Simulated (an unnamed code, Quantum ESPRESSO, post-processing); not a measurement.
# Rh chain with a O atom bridging one bond: ballistic transmission, part 5 of 5

Wanted: the transmission near the Fermi level and the conductance of this junction: Rh chain with a O atom bridging one bond.

Quantum ESPRESSO 7.5; plane-wave DFT, PBE, GBRV ultrasoft pseudopotentials; cross-check by the unnamed code with PAW datasets.

So far. Step 3 (Transmission with pwcond.x): The run is unpolarised; a magnetic state was not tried, may lie lower and would change T. Step 3 (Transmission with pwcond.x): At no point does T exceed the number of channels. That doesn't clear the run: at some energies its lead has fewer channels than the second code's.

## (6) Cross-check with the unnamed code

As a check, the same structure is run in the unnamed code.

Level of this step: plane-wave DFT, PBE, unnamed-code PAW (unnamed code).

input.yaml reads:

```yaml
crystal:
  lattice:
    - [7.5, 0.0, 0.0]
    - [0.0, 7.5, 0.0]
    - [0.0, 0.0, 32.4]
  atoms:
    - { symbol: Rh, position: [0.5, 0.5, 0.0] }
    - { symbol: Rh, position: [0.5, 0.5, 0.0709876543] }
    - { symbol: Rh, position: [0.5, 0.5, 0.1419753086] }
    - { symbol: Rh, position: [0.5, 0.5, 0.212962963] }
    - { symbol: Rh, position: [0.5, 0.5, 0.2839506173] }
    - { symbol: Rh, position: [0.5, 0.5, 0.3549382716] }
    - { symbol: Rh, position: [0.5, 0.5, 0.4259259259] }
    - { symbol: O, position: [0.644745684, 0.5, 0.4645061728] }
    - { symbol: Rh, position: [0.5, 0.5, 0.5030864198] }
    - { symbol: Rh, position: [0.5, 0.5, 0.5740740741] }
    - { symbol: Rh, position: [0.5, 0.5, 0.6450617284] }
    - { symbol: Rh, position: [0.5, 0.5, 0.7160493827] }
    - { symbol: Rh, position: [0.5, 0.5, 0.787037037] }
    - { symbol: Rh, position: [0.5, 0.5, 0.8580246914] }
    - { symbol: Rh, position: [0.5, 0.5, 0.9290123457] }
kpoints:
  mp_grid: { grid: [1, 1, 4] }
hamiltonian:
  xc: pbe
scf:
  occupations: { method: fermi_dirac, width: 0.1 }
  convergence: { dr2_threshold: 1.0e-08 }
output:
  transmission:
    leads: [[0, 1]]
    e_range: [-2.0, 2.0]
    de: 0.05
    kmesh: [1, 1]
    reduced_basis: true
  write_potential: true
  write_density: true
  volumetric_format: npy
```

The run is started by

```console
> dft run input.yaml --threads 4 --pin off --max-ram 8192MiB --backend cpu --events-out ev --progress --plain --runs-dir out
```

Numbers of over 12 decimals in the logs are rounded to 6 here.

Log:

```text
Engine: dft, aarch64-unknown-linux-gnu
Pseudopotentials: kind: paw
Pseudopotential: Rh, paw, valence charge 17, recommended cutoff 420 eV (normal), Rh.paw
Pseudopotential: O, paw, valence charge 6, recommended cutoff 420 eV (normal), O.paw
Functional definition: PBE
  parameter kappa = 0.804
  parameter beta = 0.066725
  exchange = pbe_x(kappa = kappa, mu = beta*pi^2/3)
  correlation = pbe_c(beta = beta)
Crystal: 15 atoms, lattice volume = 1822.500 Å³
Basis set: ecut = 420 eV, 35621 PW (Γ)
Bands: 147, of which v1, the nominal top of the filled ones, is band 122 counted from 1 (121 counted from 0)
Symmetry: 4 space group operations
Space group: Pmm2 (ITA 25), of the structure as read, at distance tolerance 1.2e-4 Å
k-points: 3 of 4
Non-local potential: Rh, projectors of the file, l = 0: 3, l = 1: 2, l = 2: 2, l = 3: 1
Non-local potential: O, projectors of the file, l = 0: 2, l = 1: 2, l = 2: 1
PAW form: soft (Blöchl's): semilocal exchange-correlation on the pseudo side does not see the compensation charge
PAW one-centre angular grid: Rh, 590 points (default); XC on 64 Gauss nodes
PAW one-centre angular grid: O, 110 points (default); XC on 64 Gauss nodes
Initial density: superposition of atomic densities (neutral atoms: chi_scale 0, normalization atom), corrected by the library's trained network
Initial wavefunctions: pseudopotential atomic-orbital guess
Functional: x = pbe(κ = 0.804, μ = 0.219515), c = pbe(β = 0.066725)
SCF iter   1: F=—  HF=-90162.002498 eV  |F-HF|=—  |Δ(HF+E_count)|=         —  Δρ=1.83e-2  dr2=3.71e1  ethr=1.77e-3  ⟨swp⟩=6.0  Hψ=1661  notcnv=0  defer=1
preconditioner: auto → LDOS  [metal: Δε(μ)=0.052 eV  Ē_g=3.643 eV  σ=0.100 eV  W_gap=0.13  n_scr=240 (ndim 8)  ℏωp=9.9 eV  f_vac=0.689  D(μ)=28.92/eV (n_scr^D=140)  β→1.0]
SCF iter   2: F=—  HF=-90161.497085 eV  |F-HF|=—  |Δ(HF+E_count)|=   5.05e-1  Δρ=1.13e-2  dr2=1.58e0  ethr=1.77e-3  ⟨swp⟩=3.3  Hψ=758  notcnv=0  defer=5
SCF iter   3: F=—  HF=-90161.444472 eV  |F-HF|=—  |Δ(HF+E_count)|=   5.26e-2  Δρ=2.07e-3  dr2=6.91e-2  ethr=6.48e-4  ⟨swp⟩=3.0  Hψ=917  notcnv=0  defer=5
SCF iter   4: F=—  HF=-90161.456357 eV  |F-HF|=—  |Δ(HF+E_count)|=   1.19e-2  Δρ=6.57e-4  dr2=7.12e-3  ethr=2.83e-5  ⟨swp⟩=2.0  Hψ=622  notcnv=0  defer=5
SCF iter   5: F=—  HF=-90161.458736 eV  |F-HF|=—  |Δ(HF+E_count)|=   2.38e-3  Δρ=2.82e-4  dr2=2.66e-3  ethr=2.92e-6  ⟨swp⟩=2.0  Hψ=685  notcnv=0  defer=5
SCF iter   6: F=—  HF=-90161.459688 eV  |F-HF|=—  |Δ(HF+E_count)|=   9.52e-4  Δρ=1.35e-4  dr2=5.95e-4  ethr=1.09e-6  ⟨swp⟩=2.0  Hψ=503  notcnv=0  defer=5
SCF iter   7: F=—  HF=-90161.459844 eV  |F-HF|=—  |Δ(HF+E_count)|=   1.56e-4  Δρ=5.13e-5  dr2=9.95e-5  ethr=2.44e-7  ⟨swp⟩=2.0  Hψ=503  notcnv=0  defer=5
SCF iter   8: F=—  HF=-90161.459858 eV  |F-HF|=—  |Δ(HF+E_count)|=   1.44e-5  Δρ=1.82e-5  dr2=8.85e-6  ethr=4.08e-8  ⟨swp⟩=2.0  Hψ=541  notcnv=0  defer=5
SCF iter   9: F=—  HF=-90161.457274 eV  |F-HF|=—  |Δ(HF+E_count)|=   2.58e-3  Δρ=7.56e-6  dr2=1.97e-6  ethr=3.63e-9  ⟨swp⟩=2.0  Hψ=572  notcnv=0  defer=5
SCF iter  10: F=—  HF=-90161.457275 eV  |F-HF|=—  |Δ(HF+E_count)|=   9.65e-7  Δρ=3.91e-6  dr2=4.68e-7  ethr=8.06e-10  ⟨swp⟩=2.0  Hψ=560  notcnv=0  defer=5
SCF iter  11: F=—  HF=-90161.457276 eV  |F-HF|=—  |Δ(HF+E_count)|=   1.80e-7  Δρ=1.56e-6  dr2=7.76e-8  ethr=1.92e-10  ⟨swp⟩=2.0  Hψ=532  notcnv=0  defer=5
SCF iter  12: F=—  HF=-90161.457276 eV  |F-HF|=—  |Δ(HF+E_count)|=   3.32e-8  Δρ=7.41e-7  dr2=1.97e-8  ethr=3.18e-11  ⟨swp⟩=2.0  Hψ=493  notcnv=0  defer=5
SCF iter  13: F=-90161.457276 eV  HF=-90161.457276 eV  |F-HF|=4.80e-10  |Δ(HF+E_count)|=   4.57e-9  Δρ=2.73e-7  dr2=1.80e-9  ethr=4.10e-12  ⟨swp⟩=12.3  Hψ=1022  notcnv=0
SCF 1 converged in 13 iterations: F = -90161.457276 eV  dr2 = 1.80e-9
  greatest PAW one-centre occupation: 1.000 electrons in one spin orbital (limit 2), on the Rh atom at site 8 (counted from 0), in its partial waves of l = 0
transmission: 41 of 246 steps passed
transmission: 82 of 246 steps passed
[...]
transmission: 246 of 246 steps passed
WARN: The output density's exchange-correlation potential varies sharply where the density is thin. Do not read a vacuum level from v_tot or v_xc, or from such a field of the output density. On a cell that repeats whose density bears no net charge and no dipole along the vacuum's axis use v_es (v_loc + v_h of the components); under efield.dipole_correction with no amplitude use v_es + v_field, which holds any externa [...]
SCF converged after 13 iterations
Free energy (F): -90161.457276 eV
Harris-Foulkes:  -90161.457276 eV  (|F-HF|=4.80e-10)
Internal energy: -90160.183932 eV  (E = F + TS)
E sigma→0 (E₀):  -90160.820604 eV
Entropy (-TS):   -1.273344 eV (-84.890 meV/atom)
Fermi energy:    -2.342738 eV
--- Per-component energies (eV) ---
  E_band       = -6882.450190
  E_kinetic    = 8196.157215
  E_local      = -76137.847766  (includes V_loc(G=0)·N_el)
  E_nonlocal   = 5096.656805
  E_hartree    = 31885.039454
  E_xc         = -3127.821009
  E_vxc        = -3919.435123  (∫ρ·V_xc dr)
  E_paw        = -50410.896180  (= ΣΔE_a)
  E_vpaw       = -3888.071779  (= ΣTr[D̂ρ^β])
  E_aug_tail   = 0.014811  (compensation charges beyond the density's cutoff)
  E_ewald      = -5661.487262
  E_smearing   = -1.273344  (= −TS)
  E_closure    = -0.000000  (closes the sum)
  Σ components = -90161.457276   (vs F -90161.457276, Δ=0.00e0)
--- Band table (eV) ---
  k-point 0: bands = [... 118 lower, -2.4977, -2.4959, -2.4498, -2.4475, -2.3949, -2.3177, -2.1239, -2.1198, ... 21 higher]
  k-point 1: bands = [... 118 lower, -2.5038, -2.4874, -2.4750, -2.4487, -2.4469, -2.2311, -2.1551, -2.1515, ... 21 higher]
  k-point 2: bands = [... 118 lower, -2.4766, -2.4587, -2.4558, -2.4477, -2.3854, -2.3192, -2.2514, -2.2041, ... 21 higher]
--- Transmission ---
  basis      : 497 plane waves across, 41 finite elements along
  points     : 1, standing for a mesh of 1 x 1
  energies   : 81 from -2.000000 to 2.000000 eV about the Fermi level, 0.050000 eV apart; the leads are filled to 0.000000 eV, and channels, transmission and decay are at 0.000000 eV
  crystal 0  : Rh1, at the sites [0, 1], period 2.3000 Å, over 32.20 Å; its Hamiltonian steps by up to 9.3 meV
    offset         : up to 0.0000 Å between an atom of the period and one for which it stands
    channels       : 4.000000e0 a spin
    conductance    : none, the energies end too early or step too widely for 300 K: set another output.transmission.e_range or a lower de, or, where they end at an eighth of basis.ecutwfc, a higher one
  junction   : crystal 0 to crystal 0, -0.45 to 29.65 Å
    transmission   : 2.615392e0 a spin
    error estimate : 3.439833e-5 a spin from the reduction of the transverse basis, at the most 3.586351e-4 at -0.150000 eV
    conductance    : none, the energies end too early or step too widely for 300 K: set another output.transmission.e_range or a lower de, or, where they end at an eighth of basis.ecutwfc, a higher one
```

The job ended after 67 s (4 threads of Arm Neoverse V2, shared host; peak memory 3 GiB; 4.2 min of CPU time).

Read from the output:

```
free energy                                  : -90161.4573 eV
energy at zero smearing                      : -90160.8206 eV
smearing term TS                             : 1.273 eV
Fermi energy                                 : -2.343 eV
symmetry operations                          : 4
transmission at the Fermi level, one spin    : 2.615
step of the lead's Hamiltonian over a period : 9.3 meV
```

Per spin. Transmission against energy, zero at the Fermi level:

```tsv
energy (eV)	transmission
-2.0000	1.67
-1.7500	1.79
-1.5000	2.32
-1.2500	2.91
-1.0000	3.04
-0.7500	3.62
-0.5000	3.31
-0.2500	3.23
0.0000	2.62
0.2500	2.33
0.5000	1.95
0.7500	1.56
1.0000	1.05
1.2500	0.634
1.5000	0.658
1.7500	0.810
2.0000	0.997
```

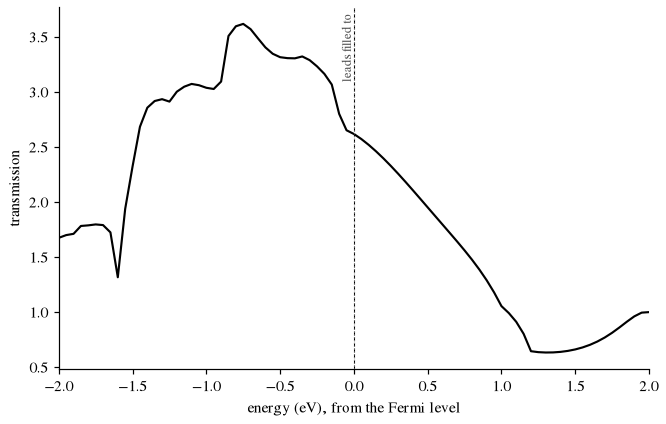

Transmission against energy.

Per spin. Table of open channels by energy, zero at the Fermi level:

```tsv
energy (eV)	open channels
-2.000	3
-1.500	3
-1.000	5
-0.500	6
0.000	4
0.500	4
1.000	3
1.500	1
2.000	1
```

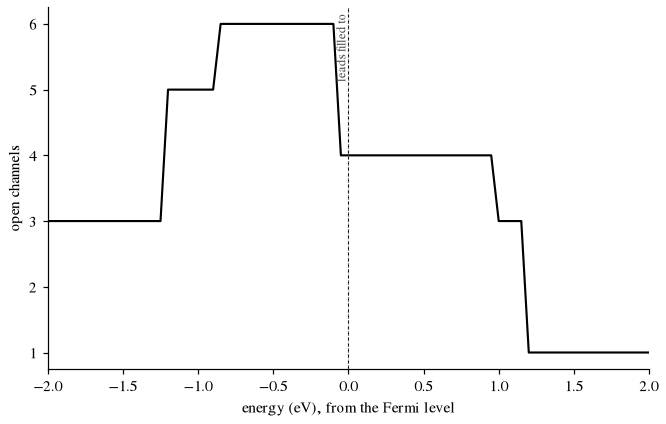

Open channels, plotted against energy.

The unnamed code finds T = 2.62 against pwcond's 2.67.

## (7) All levels side by side

All levels:

```tsv
step	T at the Fermi level (per spin)	conductance (G0)	r.m.s. T(E) from the first	CPU time of the step (s)	peak memory (GiB)
unnamed code	2.615	-	0	249.5	3.046
pwcond	2.669	2.669	0.1366	-	-
pwcond, changed setting	2.669	2.669	0.134	-	-
```

Per spin. The transmission by energy, zero at the Fermi level:

```tsv
energy (eV)	unnamed code	pwcond	pwcond, changed setting
-2.0000	1.67	1.55	1.50
-1.8000	1.79	1.61	1.73
-1.7000	1.79	1.78	1.78
-1.5000	2.32	1.98	1.99
-1.3000	2.93	2.92	2.92
-1.0000	3.04	2.93	2.93
-0.8000	3.59	3.42	3.42
-0.7000	3.57	3.66	3.66
-0.5000	3.31	3.28	3.28
-0.3000	3.29	3.24	3.24
0.0000	2.62	2.67	2.67
0.2000	2.39	2.44	2.44
0.5000	1.95	1.99	1.98
0.7000	1.64	1.66	1.69
1.0000	1.05	1.08	1.08
1.2000	0.642	0.645	0.644
1.5000	0.658	0.662	0.664
1.7000	0.767	0.766	0.770
2.0000	0.997	1.000	1.000
```

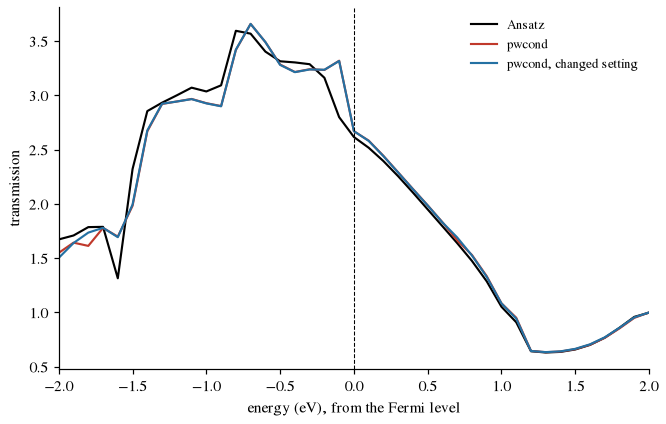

Transmission, plotted against energy.

## (8) Worked from the printed numbers

G = 2.67 × 77.48 µS = 207 µS a cell, a resistance of 4.84 kΩ.

## (9) Results

```
conductance from T at the Fermi level, a cell (G₀ = 2e²/h) : 2.67 G₀
lead channels per spin                                     : 4.00
the same conductance by unnamed                            : 2.62 G₀
```

The junction conducts 2.67 G₀ a cell at the Fermi level (PBE, GBRV ultrasoft). At the Fermi level the junction passes 67 % of what the leads offer. At the Fermi level pwcond and the unnamed code differ by 2.0 %, a close match. Over -2 to 2 eV, T lies between 0.63 and 3.7 per spin. pwcond's lead, cut out of the junction cell, has fewer channels than the unnamed code's near 0.7 and -1.8 eV, so its T is in doubt there. The geometry is as built, not relaxed, and the leads are short. The chain ran without spin polarisation; chains of d metals can be magnetic. The runs have no spin polarisation, although Rh can carry a moment.

[Logs are printed without paths, hosts, clocks, repeated set-up lines and the standing remarks that a program may print on its own settings, such as how far it seeks lower states.]

[Hosts, paths, dates, database ids (printed as entryN), source tags and the programs' standing remarks are cut or masked in the printed files.]

[Maps of the electrostatic potential energy from the unnamed code leave out the sawtooth potential of an applied field or a dipole correction, so their vacuum need not be flat; planar profiles and work functions include it.]
